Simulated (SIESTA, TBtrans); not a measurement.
# Green-function transport: 7 layers of LiF(001) between Fe(100) leads (relaxed at zero bias, lead layers held), part 3 of 5

A study of how the conductance of 7 layers of LiF(001) between Fe(100) leads (relaxed at zero bias, lead layers held) changes with the level of theory. The current runs along the third cell vector; the first and last atoms are layers of the leads.

SIESTA 5.4.2 and TBtrans 5.4.2; PBE, numerical atomic orbitals (DZP), PseudoDojo norm-conserving files converted to PSML; other levels are named step by step (the session's first sound run).

So far. Step 2 (Relaxing the channel): The path lists 3 of the run's 4 geometries; the energy of the last one is missing from the table. From the first geometry to the last the energy changes by -0.0702 eV. Step 3 (One principal layer of the lead): SIESTA lists orbital radii in bohr. The longest on the lead's atoms, 6.58 bohr, is 3.48 Å, so two such orbitals overlap up to 6.96 Å; the nearest atoms of layers two apart are 10.11 Å apart.

## Step 4: Self-consistent junction, 0 V, case PBE, DZP, periodic

This step: PBE, numerical atomic orbitals (DZP), PseudoDojo norm-conserving files converted to PSML; periodic run of the junction (SIESTA 5.4.2).

System of this step: 7 layers of LiF(001) between Fe(100) leads as built, then relaxed. The cell holds 31 atoms: 17 Fe, 7 F and 7 Li. Its edges and angles: a = 2.830 Å, b = 2.830 Å, c = 39.220 Å, α = 90.0°, β = 90.0°, γ = 90.0°. Regions: left electrode layer, 6 atoms (6 Fe); scattering region, 19 atoms (5 Fe, 7 F and 7 Li); right electrode layer, 6 atoms (6 Fe). The structure's axis is c.

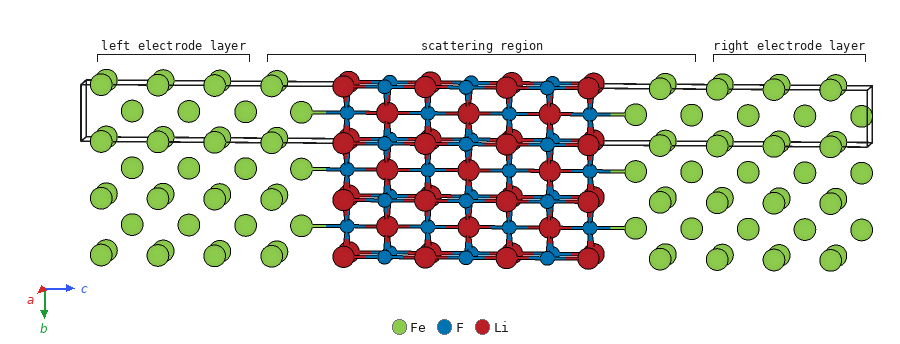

The cell of this step (iron green, fluorine blue, lithium red). 1×3×1 cells are drawn. Some periodic images of atoms are drawn too.

The junction runs as a periodic cell, and its Hamiltonian is saved for the transmission.

The input, DEV.fdf:

```
SystemLabel DEV
NumberOfAtoms 31
NumberOfSpecies 3
%block ChemicalSpeciesLabel
  1 26 Fe
  2 9 F
  3 3 Li
%endblock ChemicalSpeciesLabel
LatticeConstant 1.0 Ang
%block LatticeVectors
  2.830000 0.000000 0.000000
  0.000000 2.830000 0.000000
  0.000000 0.000000 39.220000
%endblock LatticeVectors
AtomicCoordinatesFormat Ang
%block AtomicCoordinatesAndAtomicSpecies
  0.000000 0.000000 0.707500 1
  1.415000 1.415000 2.122500 1
  0.000000 0.000000 3.537500 1
  1.415000 1.415000 4.952500 1
  0.000000 0.000000 6.367500 1
  1.415000 1.415000 7.782500 1
  0.000000 0.000000 9.213155 1
  1.415000 1.415000 10.567434 1
  1.415000 1.415000 12.847966 2
  0.000000 0.000000 12.794562 3
  0.000000 0.000000 14.843634 2
  1.415000 1.415000 14.847068 3
  1.415000 1.415000 16.871993 2
  0.000000 0.000000 16.872695 3
  0.000000 0.000000 18.902492 2
  1.415000 1.415000 18.902520 3
  1.415000 1.415000 20.932994 2
  0.000000 0.000000 20.932285 3
  0.000000 0.000000 22.961378 2
  1.415000 1.415000 22.957922 3
  1.415000 1.415000 24.956984 2
  0.000000 0.000000 25.010460 3
  1.415000 1.415000 27.238204 1
  0.000000 0.000000 28.591517 1
  1.415000 1.415000 30.033718 1
  0.000000 0.000000 31.437500 1
  1.415000 1.415000 32.852500 1
  0.000000 0.000000 34.267500 1
  1.415000 1.415000 35.682500 1
  0.000000 0.000000 37.097500 1
  1.415000 1.415000 38.512500 1
%endblock AtomicCoordinatesAndAtomicSpecies
%block DM.InitSpin
  1 2.50
  2 2.50
  3 2.50
  4 2.50
  5 2.50
  6 2.50
  7 2.50
  8 2.50
  23 2.50
  24 2.50
  25 2.50
  26 2.50
  27 2.50
  28 2.50
  29 2.50
  30 2.50
  31 2.50
%endblock DM.InitSpin
XC.Functional GGA
XC.Authors PBE
PAO.BasisSize DZP
PAO.EnergyShift 0.01 Ry
PAO.SplitNorm 0.15
Mesh.Cutoff 300 Ry
ElectronicTemperature 300 K
Spin polarized
MaxSCFIterations 200
SCF.MustConverge true
SCF.DM.Tolerance 0.0001
SCF.H.Tolerance 0.001 eV
SCF.Mixer.Method Pulay
SCF.Mixer.Weight 0.05
SCF.Mixer.History 10
WriteMullikenPop 1
PAO.Polarization.NonPerturbative true
%block kgrid.MonkhorstPack
  10 0 0 0.0
  0 10 0 0.0
  0 0 2 0.0
%endblock kgrid.MonkhorstPack
%block TS.Elecs
  Left
  Right
%endblock TS.Elecs
%block TS.Elec.Left
  HS ELEC.TSHS
  DM-init bulk
  chemical-potential Left
  semi-inf-direction -A3
  electrode-position 1
  bulk true
  Eta 0.0001 eV
  Out-of-core false
  tbt.Out-of-core false
%endblock TS.Elec.Left
%block TS.Elec.Right
  HS ELEC.TSHS
  DM-init bulk
  chemical-potential Right
  semi-inf-direction +A3
  electrode-position end -1
  bulk true
  Eta 0.0001 eV
  Out-of-core false
  tbt.Out-of-core false
%endblock TS.Elec.Right
%block TS.ChemPots
  Left
  Right
%endblock TS.ChemPots
%block TS.ChemPot.Left
  mu V/2
  contour.eq
    begin
      C-Left
      T-Left
    end
%endblock TS.ChemPot.Left
%block TS.Contour.C-Left
  part circle
  from -110.0 eV + V/2 to -10 kT + V/2
  points 40
  method g-legendre
%endblock TS.Contour.C-Left
%block TS.Contour.T-Left
  part tail
  from prev to inf
  points 10
  method g-fermi
%endblock TS.Contour.T-Left
%block TS.ChemPot.Right
  mu -V/2
  contour.eq
    begin
      C-Right
      T-Right
    end
%endblock TS.ChemPot.Right
%block TS.Contour.C-Right
  part circle
  from -110.0 eV - V/2 to -10 kT - V/2
  points 40
  method g-legendre
%endblock TS.Contour.C-Right
%block TS.Contour.T-Right
  part tail
  from prev to inf
  points 10
  method g-fermi
%endblock TS.Contour.T-Right
TS.Elecs.Neglect.Principal true
TS.Contours.Eq.Pole 2.5 eV
%block TS.Contours.nEq
  neq
%endblock TS.Contours.nEq
%block TS.Contour.nEq.neq
  part line
  from -|V|/2 - 5 kT to |V|/2 + 5 kT
  delta 0.02 eV
  method mid-rule
%endblock TS.Contour.nEq.neq
Diag.ParallelOverK true
SaveElectrostaticPotential true
DM.UseSaveDM true
SolutionMethod diagon
TS.HS.Save true
```

Command:

```console
$ OMP_NUM_THREADS=1 mpirun -n 4 siesta DEV.fdf > periodic.scf0.out
```

The log of the run:

```text
[set-up: chosen lines alone; mixer, timer, moment and ruler lines and repeats of a warning are left out throughout]
                           *  WELCOME TO SIESTA  *
reinit: Reading from file DEV.fdf
reinit: System Label: DEV
Semicore shell(s) with  8 electrons included in the valence for Fe
Semicore shell(s) with  2 electrons included in the valence for Li
# WARNING: This information might be incomplete!
siesta: System type = bulk
initatomlists: Number of atoms, orbitals, and projectors:     31   456   453
redata: Spin configuration                          = collinear
redata: Mesh Cutoff                                 =   300.0000 Ry
redata: Max. number of SCF Iter                     =      200
Total number of electrons:   342.000000
siesta: k-grid: Number of k-points = 116
Attempting to read DM from file... Failed...
InitMesh: MESH = 30 x 30 x 432 = 388800
InitMesh: Mesh cutoff (required, used) =   300.000   310.579 Ry
[...]
iscf     Eharris(eV)        E_KS(eV)     FreeEng(eV)     dDmax    Ef(eV) dHmax(eV)
   scf:    1   -63230.446011   -63802.711164   -63802.765723  0.501561 -2.384005128.864705
   scf:    2    -6678.853336   -45729.206693   -45729.233977  0.987064 -5.348839**********
   scf:    3   -22025.475402   -57159.809531   -57159.867880  1.018833 -3.394700892.917519
   scf:    4   -64272.080982   -63482.355394   -63482.398689  0.738503 -3.858850171.503586
   scf:    5   -63814.763283   -63954.729471   -63954.772063  0.539830 -4.520428 94.897437
   scf:    6   -63994.061122   -64017.346848   -64017.394254  0.124892 -4.525663 31.304804
   scf:    7   -64015.847904   -64024.946148   -64024.994788  0.127721 -4.690535 27.781147
   scf:    8   -64034.958600   -64034.660945   -64034.713695  0.087710 -4.797320  9.041550
   scf:    9   -64048.388044   -64044.635216   -64044.690155  0.087485 -5.358293 18.604614
   scf:   10   -64045.502001   -64048.361060   -64048.406395  0.076389 -5.564074 11.456020
   scf:   11   -64052.332970   -64051.179115   -64051.228625  0.039860 -5.753589  6.565959
   scf:   12   -64044.018019   -64048.394947   -64048.439488  0.034137 -5.658960 15.392307
   scf:   13   -64052.587637   -64051.668662   -64051.717522  0.032059 -5.562544  3.534367
   scf:   14   -64051.756965   -64051.751534   -64051.799157  0.009695 -5.559524  2.804262
   scf:   15   -64051.865794   -64051.841440   -64051.889553  0.005972 -5.528631  0.590677
   scf:   16   -64051.860477   -64051.851744   -64051.899613  0.001806 -5.527070  0.745934
   scf:   17   -64051.993935   -64051.921984   -64051.968612  0.012109 -5.495929  0.618588
   scf:   18   -64051.957926   -64051.939908   -64051.986187  0.003910 -5.490974  0.607776
   scf:   19   -64051.948509   -64051.944269   -64051.990380  0.001330 -5.490054  0.639250
   scf:   20   -64051.952628   -64051.948690   -64051.994642  0.001440 -5.492426  0.705071
   scf:   21   -64051.980308   -64051.964319   -64052.009765  0.004201 -5.493146  0.575051
   scf:   22   -64051.984975   -64051.976771   -64052.021643  0.004930 -5.490001  0.252057
   scf:   23   -64051.982922   -64051.980177   -64052.024609  0.001931 -5.489332  0.091086
   scf:   24   -64051.982755   -64051.981593   -64052.025630  0.001320 -5.487531  0.165491
   scf:   25   -64051.983911   -64051.982744   -64052.026455  0.001251 -5.486280  0.165901
   scf:   26   -64051.983760   -64051.983291   -64052.026904  0.000426 -5.485722  0.081632
   scf:   27   -64051.984531   -64051.983924   -64052.027331  0.000751 -5.485024  0.046230
   scf:   28   -64051.984911   -64051.984420   -64052.027622  0.000757 -5.484309  0.026655
   scf:   29   -64051.984908   -64051.984666   -64052.027736  0.000371 -5.483942  0.035021
   scf:   30   -64051.984991   -64051.984829   -64052.027805  0.000236 -5.483794  0.042177
   scf:   31   -64051.985487   -64051.985153   -64052.027910  0.000513 -5.482633  0.058325
   scf:   32   -64051.985535   -64051.985356   -64052.027950  0.000597 -5.482045  0.021523
   scf:   33   -64051.985299   -64051.985328   -64052.027973  0.000255 -5.482192  0.017342
   scf:   34   -64051.985521   -64051.985424   -64052.027990  0.000159 -5.481932  0.014505
   scf:   35   -64051.985416   -64051.985421   -64052.028004  0.000129 -5.482107  0.015027
   scf:   36   -64051.985694   -64051.985556   -64052.028041  0.000346 -5.481806  0.011581
   scf:   37   -64051.985640   -64051.985598   -64052.028057  0.000153 -5.481864  0.009127
   scf:   38   -64051.985766   -64051.985682   -64052.028081  0.000297 -5.481788  0.008944
   scf:   39   -64051.985822   -64051.985751   -64052.028102  0.000316 -5.481900  0.004474
   scf:   40   -64051.985754   -64051.985753   -64052.028105  0.000079 -5.482027  0.004178
   scf:   41   -64051.985808   -64051.985780   -64052.028110  0.000115 -5.482032  0.003467
   scf:   42   -64051.985835   -64051.985807   -64052.028115  0.000111 -5.482046  0.003808
   scf:   43   -64051.986008   -64051.985906   -64052.028124  0.000349 -5.481896  0.002382
   scf:   44   -64051.985932   -64051.985919   -64052.028125  0.000041 -5.481852  0.002714
   scf:   45   -64051.985964   -64051.985942   -64052.028127  0.000106 -5.481802  0.002566
   scf:   46   -64051.985969   -64051.985955   -64052.028128  0.000083 -5.481763  0.002724
   scf:   47   -64051.985911   -64051.985933   -64052.028128  0.000061 -5.481834  0.001291
   scf:   48   -64051.985963   -64051.985948   -64052.028129  0.000091 -5.481805  0.001413
   scf:   49   -64051.985935   -64051.985941   -64052.028129  0.000017 -5.481825  0.000934
SCF Convergence by DM+H criterion
max |DM_out - DM_in|         :     0.0000172863
max |H_out - H_in|      (eV) :     0.0009340359
SCF cycle converged after 49 iterations
[...]
siesta: E_KS(eV) =           -64051.9859
[...]
Max    0.268647    constrained
[...]
siesta: Final energy (eV):
siesta:  Band Struct. =  -11805.659363
siesta:       Kinetic =   30785.270940
siesta:       Hartree =  151642.641978
siesta:         Edftu =       0.000000
siesta:       Eso     =       0.000000
siesta:    Ext. field =       0.000000
siesta:         Exch. =   -9100.611560
siesta:         Corr. =    -521.911560
siesta:     Bulk bias =       0.000000
siesta:   Exch.-corr. =   -9622.523120
siesta:  Ion-electron = -335997.360865
siesta:       Ion-ion =   99139.985124
siesta:       Ekinion =       0.000000
siesta: D3 dispersion =       0.000000
siesta:         Total =  -64051.985941
siesta:         Fermi =      -5.481825
siesta: Atomic forces (eV/Ang):
siesta:      1    0.000000    0.000000   -0.056024
siesta:      2   -0.000000   -0.000000    0.025328
siesta:      3    0.000000    0.000000   -0.041537
siesta:      4   -0.000000    0.000000   -0.001557
siesta:      5    0.000000    0.000000   -0.188204
siesta:      6   -0.000000   -0.000000   -0.268647
siesta:      7   -0.000000   -0.000000    0.133288
siesta:      8   -0.000000   -0.000000   -0.061485
siesta:      9   -0.000000    0.000000    0.003459
siesta:     10    0.000000    0.000000   -0.006841
siesta:     11   -0.000000    0.000000    0.011389
siesta:     12   -0.000000   -0.000000    0.060081
siesta:     13   -0.000000   -0.000000    0.013139
siesta:     14    0.000000    0.000000   -0.002391
siesta:     15   -0.000000    0.000000   -0.003405
siesta:     16    0.000000   -0.000000    0.000324
siesta:     17    0.000000    0.000000   -0.009326
siesta:     18    0.000000   -0.000000    0.002275
siesta:     19   -0.000000    0.000000   -0.011233
siesta:     20    0.000000    0.000000   -0.058846
siesta:     21   -0.000000   -0.000000   -0.003943
siesta:     22    0.000000   -0.000000    0.003571
siesta:     23    0.000000    0.000000    0.102808
siesta:     24    0.000000    0.000000   -0.114281
siesta:     25   -0.000000   -0.000000    0.083468
siesta:     26    0.000000    0.000000    0.261485
siesta:     27   -0.000000   -0.000000    0.029762
siesta:     28    0.000000    0.000000    0.059120
siesta:     29    0.000000    0.000000    0.005190
siesta:     30   -0.000000    0.000000    0.024780
siesta:     31   -0.000000    0.000000    0.010212
siesta: ----------------------------------------
siesta:    Tot   -0.000000    0.000000    0.001960
[...]
WARNING: BASIS_ENTHALPY and BASIS_HARRIS_ENTHALPY files are deprecated. They will be removed in future releases.
[...]
Mulliken Atomic Populations:
Atom #   charge [q] valence [e]      Sz [e]  Species
     1    -0.000109   16.000109    2.220319  Fe
     2    -0.000601   16.000601    2.227534  Fe
     3    -0.001341   16.001341    2.246052  Fe
     4    -0.000005   16.000005    2.256605  Fe
     5    -0.003966   16.003966    2.295024  Fe
     6     0.022356   15.977644    2.441959  Fe
     7    -0.184960   16.184960    2.365986  Fe
     8     0.339060   15.660940    3.074637  Fe
     9    -0.340321    7.340321    0.024365  F
    10     0.154386    2.845614   -0.047170  Li
    11    -0.396610    7.396610    0.000396  F
    12     0.417443    2.582557    0.005695  Li
    13    -0.398220    7.398220    0.000001  F
    14     0.391903    2.608097    0.001108  Li
    15    -0.397899    7.397899    0.000003  F
    16     0.400210    2.599790   -0.000076  Li
    17    -0.398180    7.398180    0.000001  F
    18     0.391956    2.608044    0.001108  Li
    19    -0.396680    7.396680    0.000400  F
    20     0.417572    2.582428    0.005732  Li
    21    -0.340545    7.340545    0.024530  F
    22     0.154923    2.845077   -0.046740  Li
    23     0.338356   15.661644    3.074185  Fe
    24    -0.183538   16.183538    2.371619  Fe
    25     0.023093   15.976907    2.440926  Fe
    26    -0.007392   16.007392    2.280739  Fe
    27     0.001599   15.998401    2.258155  Fe
    28    -0.001744   16.001744    2.246924  Fe
    29    -0.000155   16.000155    2.227847  Fe
    30    -0.000364   16.000364    2.220830  Fe
    31    -0.000227   16.000227    2.195115  Fe
-------------------------------------------
 Total    -0.000000               40.413811
[...]
Job completed
Job completed
```

The job ended after 16 min (4 MPI ranks of Arm Neoverse V2, shared host; peak memory 1.3 GiB).

This step gave:

```
free energy  : -64052.0281 eV
Fermi energy : -5.482 eV
orbitals     : 456
```

Mulliken moment by element, in μB:

```tsv
element	atoms	mean	spread (r.m.s.)	least	largest
Fe	17	2.38	0.26	2.19	3.08
F	7	0.01	0.01	0.00	0.03
Li	7	-0.01	0.02	-0.05	0.01
```

The atoms farthest from the mean of their element:

```tsv
atom	x, y, z (Å)	Mulliken moment (μB)
Fe8	1.42, 1.42, 10.57	3.08
Fe23	1.42, 1.42, 27.24	3.07
Fe31	1.42, 1.42, 38.51	2.19
Fe1	0.00, 0.00, 0.71	2.22
Fe30	0.00, 0.00, 37.10	2.22
Fe2	1.42, 1.42, 2.12	2.23
Fe29	1.42, 1.42, 35.68	2.23
Fe3	0.00, 0.00, 3.54	2.25
```

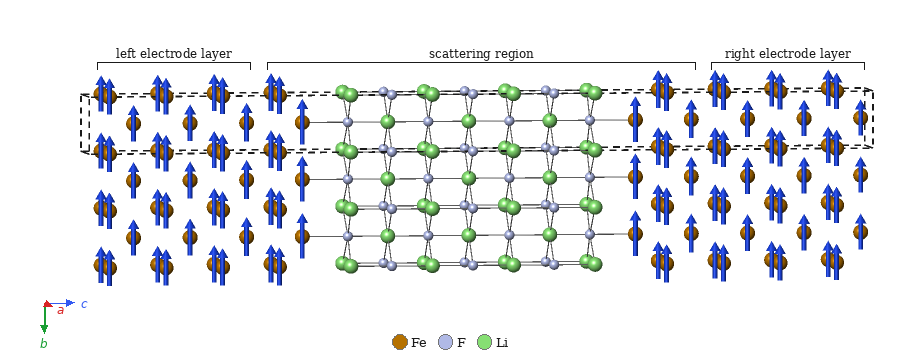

Mulliken moment as arrows, the longest 3.08 μB. Up and down stand for the sign. Arrows give size and sign along the axis of quantisation, drawn up and down the page. 1×3×1 cells are drawn. Some periodic images of atoms are drawn too.

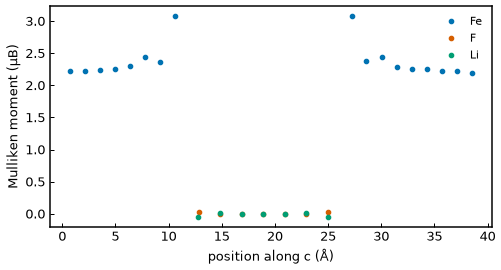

Mulliken moment along the cell.

The potential energy less E_F, planar mean oscillates, so the rows of the table below give means over windows of 2 Å about each position, cut where the curve ends. Its first 14 maxima inside the range that stand out by 2 % of the span (Å: eV): 1.5: -5.96, 2.9: -6.15, 4.2: -6.11, 5.6: -5.93, 7.1: -5.93, 8.5: -5.87, 9.8: -7.51, 11.8: 0.207, 13.9: 0.354, 15.8: 0.345, 17.9: 0.382, 19.9: 0.371, 22.0: 0.378, 24.0: 0.383. Its first 14 minima: 0.6: -22.0, 2.1: -22.5, 3.5: -22.6, 5.0: -22.4, 6.4: -21.9, 7.8: -22.6, 9.3: -22.7, 10.6: -22.6, 12.8: -13.7, 14.9: -13.5, 16.9: -13.7, 18.9: -13.7, 21.0: -13.6, 22.9: -13.1.

Electrostatic, planar mean. Table of potential energy less E_F, planar mean by z; means over each step:

```tsv
z (Å)	potential energy less E_F, planar mean (eV)
0	-15.0
2	-12.0
4	-14.1
6	-13.4
8	-12.3
10	-15.6
12	-4.53
14	-4.73
16	-4.67
18	-4.64
20	-4.62
22	-4.61
24	-4.76
26	-4.56
28	-15.7
30	-11.7
32	-14.7
34	-12.7
36	-13.1
38	-14.4
```

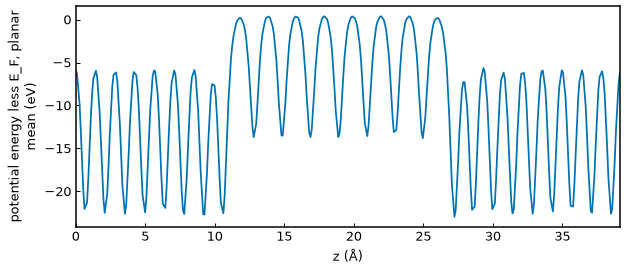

Potential energy less E_F, planar mean against z.

This run is periodic; the leads' self-energies come in only at the next step.

(Continued in part 4 of 5.)

[Logs are printed without paths, hosts, clocks, repeated set-up lines and the standing remarks that a program may print on its own settings, such as how far it seeks lower states.]

[Hosts, paths, dates, database ids (printed as entryN), source tags and the programs' standing remarks are cut or masked in the printed files.]

[The hand estimate by Mott's formula is printed only where it lies within 25 % of the full integral.]
